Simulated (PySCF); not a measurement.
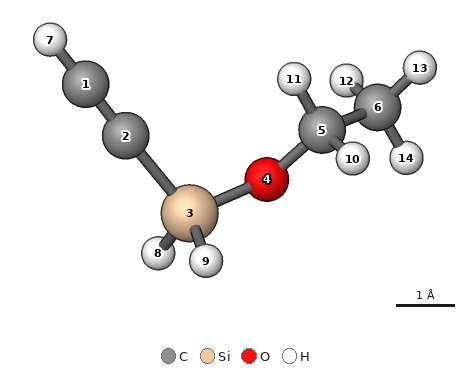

*The structure (ball-and-stick view, seen at a tilt; atoms are numbered from 1 in the order of the input).*

Bond lengths as drawn: C–C 1.20 to 1.52 Å, C–H 1.05 to 1.10 Å, C–O 1.40 Å, C–Si 1.86 Å, H–Si 1.45 to 1.47 Å and O–Si 1.62 Å.

# Excited-state calculation, with input and output: C₄H₈OSi

The run: excited-state calculation of C₄H₈OSi, SMILES C#C[SiH2]OCC. Method and program: TDDFT PBE0/def2-SVPD, vertical, gas phase, core orbitals frozen in the response (PySCF 2.14.0).

The geometry comes from this level: GFN2-xTB.

The input:
```
{"job": {"kind": "uv", "xc": "PBE0", "basis": "def2-SVPD", "nstates": 6, "ntriplets": 2}, "charge": 0, "multiplicity": 1}
C      3.205849    -0.491481     0.643071
C      2.418977     0.027219    -0.103613
Si     1.166431     0.817178    -1.226607
O     -0.347456     0.457613    -0.778633
C     -1.001462     0.644392     0.442084
C     -2.359917    -0.038951     0.399287
H      3.902637    -0.944728     1.289028
H      1.168657     0.224363    -2.555321
H      1.430231     2.261749    -1.170374
H     -1.122970     1.719301     0.629794
H     -0.391795     0.226227     1.253244
H     -2.231912    -1.097385     0.187696
H     -2.866086     0.076091     1.353875
H     -2.971861     0.397965    -0.385698
```

The first line tells a small driver script what to run in PySCF; the rest is the geometry in Å.

Run as:
```bash
OMP_NUM_THREADS=1 python <driver script> task.json out
```

The program's output:
```
coarse grid: 12016 points
cycle   1  E = -521.0929726563  dE =  5.540e-01  |g| = 6.841e-01  |ddm| = 7.669e+00
cycle   2  E = -520.9659561201  dE =  1.270e-01  |g| = 1.056e+00  |ddm| = 2.334e+00
cycle   3  E = -521.1879723898  dE = -2.220e-01  |g| = 1.306e-01  |ddm| = 1.226e+00
cycle   4  E = -521.1915491547  dE = -3.577e-03  |g| = 4.104e-02  |ddm| = 2.287e-01
cycle   5  E = -521.1918201163  dE = -2.710e-04  |g| = 2.750e-02  |ddm| = 8.560e-02
cycle   6  E = -521.1920114335  dE = -1.913e-04  |g| = 4.174e-03  |ddm| = 3.508e-02
cycle   7  E = -521.1920156355  dE = -4.202e-06  |g| = 6.270e-04  |ddm| = 8.468e-03
final grid: 110944 points
cycle   8  E = -521.2690287819  dE = -2.251e-05  |g| = 9.151e-03  |ddm| = 9.046e-02
cycle   9  E = -521.2690135947  dE =  1.519e-05  |g| = 1.283e-02  |ddm| = 2.223e-02
cycle  10  E = -521.2690464189  dE = -3.282e-05  |g| = 1.385e-03  |ddm| = 1.263e-02
cycle  11  E = -521.2690468459  dE = -4.270e-07  |g| = 1.640e-04  |ddm| = 1.734e-03
cycle  12  E = -521.2690468483  dE = -2.405e-09  |g| = 1.344e-04  |ddm| = 4.092e-04
cycle  13  E = -521.2690468528  dE = -4.492e-09  |g| = 3.558e-05  |ddm| = 2.012e-04
cycle  14  E = -521.2690468531  dE = -3.131e-10  |g| = 5.742e-06  |ddm| = 6.147e-05
```

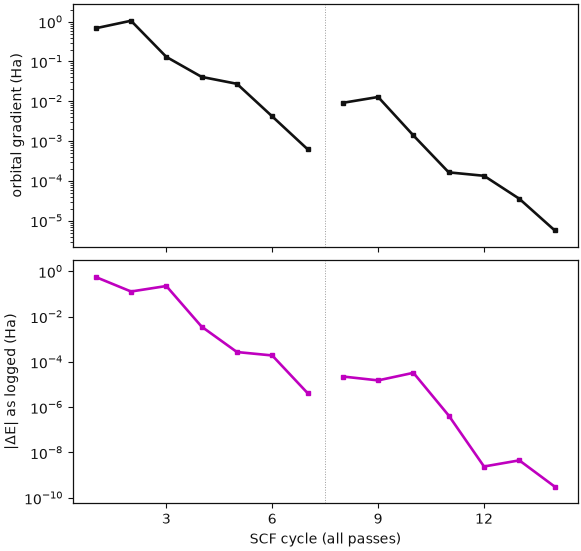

*Convergence of the self-consistent field: orbital gradient and size of the energy change against the SCF cycle. The dotted line marks the change from a coarse to the final integration grid.*

The first 7 cycles use a coarse grid, the final grid takes over at cycle 8, and the field converges after 14 cycles in all.

```
converged SCF energy = -521.2690468531

Static polarisability (au): isotropic 75.485, principal 62.740 73.034 90.681

Singlet excitations
state   eV       nm        f      main configurations
  1   5.9595    208.0   0.00078   H-1->L 0.43, H->L 0.43
  2   6.3665    194.7   0.00433   H-2->L 0.33, H-1->L+1 0.20, H-1->L 0.16
  3   6.5416    189.5   0.00203   H->L 0.38, H-2->L+1 0.21, H-2->L 0.21
  4   6.5772    188.5   0.00011   H-2->L+1 0.54, H-1->L 0.15, H-1->L+1 0.14
  5   7.1958    172.3   0.01596   H-3->L 0.80
  6   7.3054    169.7   0.01129   H->L+1 0.52, H-1->L+1 0.24, H-2->L+1 0.14

Triplet excitations (Tamm-Dancoff, eV): 4.9571 5.3823
```

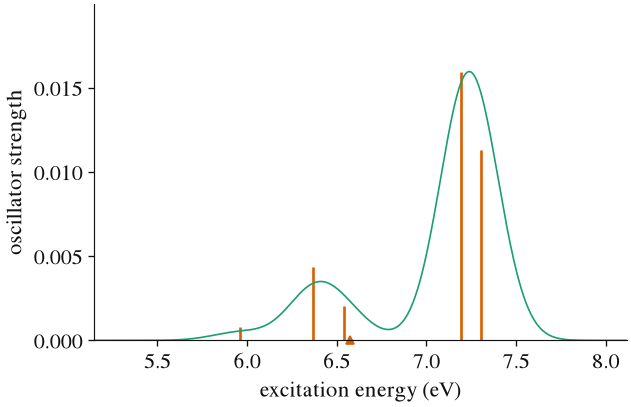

*Computed excitations as sticks (degenerate states added up, dark ones marked on the axis), with a Gaussian envelope of 0.35 eV full width at half maximum, scaled to the tallest.*

Of the 6 states the lowest lies at 5.96 eV (f = 0.001); the strongest line is at 7.20 eV, or 172 nm (f = 0.016).

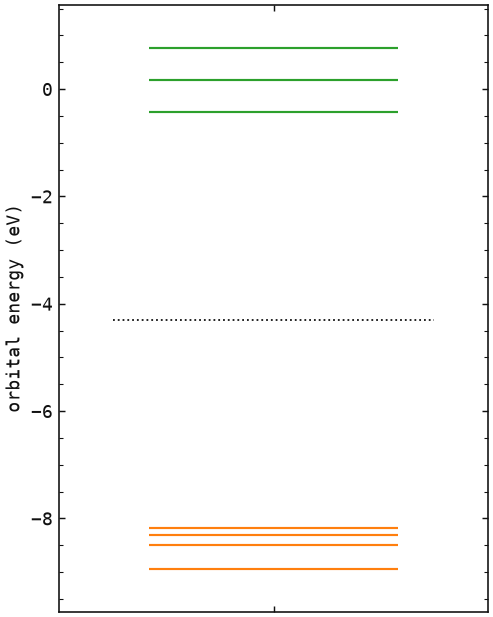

*Orbital energies near the frontier; the dotted line parts filled from empty levels, and levels within 0.02 eV of each other stand side by side.*

Highest filled −8.17 eV, lowest empty −0.42 eV, 7.75 eV apart.

Key numbers:

```json
{"quantity": "outcome", "value": "converged"}
{"quantity": "total energy", "value": "−521.269047 hartree"}
{"quantity": "HOMO", "value": "−8.17 eV"}
{"quantity": "LUMO", "value": "−0.42 eV"}
{"quantity": "dipole moment", "value": "1.24 D"}
{"quantity": "mean polarisability", "value": "75.49 a.u."}
{"quantity": "lowest singlet excitation", "value": "5.96 eV"}
{"quantity": "hardware", "value": "1 CPU thread, shared host"}
{"quantity": "wall time", "value": "22 s"}
{"quantity": "peak memory", "value": "0.77 GiB"}
```

Hardware used: one thread of Arm Neoverse V1. The machine was shared with other jobs.
